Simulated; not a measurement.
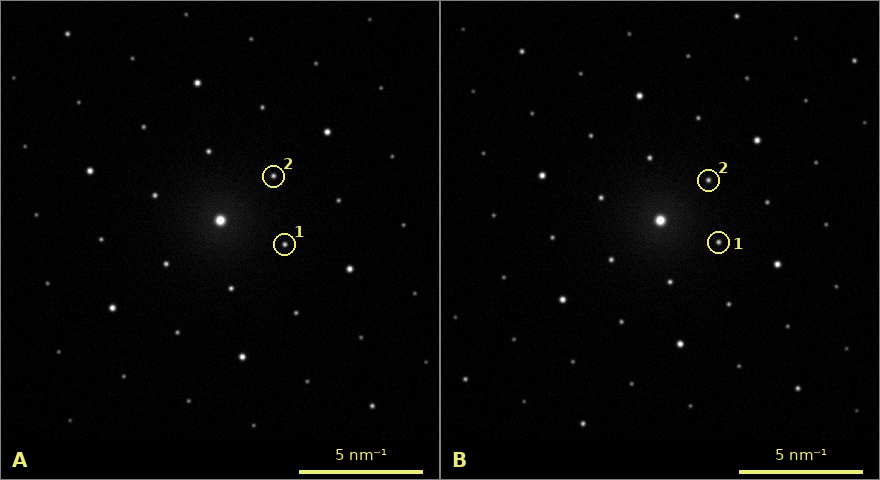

Kinematic electron diffraction patterns (300 kV, B = 0.5 Å², same scale) along [111] of the run's own cell, for the start and the end of one relaxation of Rb2YBiAs6 with the program, DFT, PAW plane waves, r2scan. k mesh 6×6×6. The start is a generated model structure, and the relaxation ends in the nearest stationary point of its symmetry, not necessarily the ground state. Spot 1 is -1 1 0 and spot 2 is -1 0 1 in both.

Start structure:

```
Rb Bi Y As
1.0
     0.00000    4.97899    4.97899
     4.97899    0.00000    4.97899
     4.97899    4.97899    0.00000
Rb Bi Y As
2 1 1 6
Direct
  0.25000 0.25000 0.25000
  0.75000 0.75000 0.75000
  0.00000 0.00000 0.00000
  0.50000 0.50000 0.50000
  0.75400 0.24600 0.24600
  0.24600 0.75400 0.24600
  0.24600 0.75400 0.75400
  0.75400 0.24600 0.75400
  0.24600 0.24600 0.75400
  0.75400 0.75400 0.24600
```

Which pattern belongs to the start structure, and which to the relaxed one?

Answer. A is the start: its cell gives d(1) = 3.521 Å, d(2) = 3.521 Å and an angle of 60.0°. B is the relaxed structure, with d(1) = 3.888 Å (+10.4 %), d(2) = 3.888 Å (+10.4 %) and 60.0°.

Summarise the relaxation behind the change.

Answer. The volume changed by +34.7 % to 33.25 Å³ an atom; with the mean shift removed, the atoms moved by up to 0.07 Å relative to the cell (As most); the space group stayed Fm-3m (No. 225); the free energy fell by 430 meV an atom. Relaxed cell: a = 7.776 Å, b = 7.776 Å, c = 7.776 Å, α = 60.00°, β = 60.00°, γ = 60.00°.

Timing: the run behind this (10 atoms in its input) took 2.7 min of wall time on 2 threads of Intel Xeon Platinum 8488C (Sapphire Rapids), with a peak memory of 1.8 GiB. The command was `dft run input.yaml --threads 2 --pin off --max-ram 2560MiB --backend cpu --events-out ev --progress --plain --runs-dir out`. The host was shared, so the time is rough. The program was a development build.
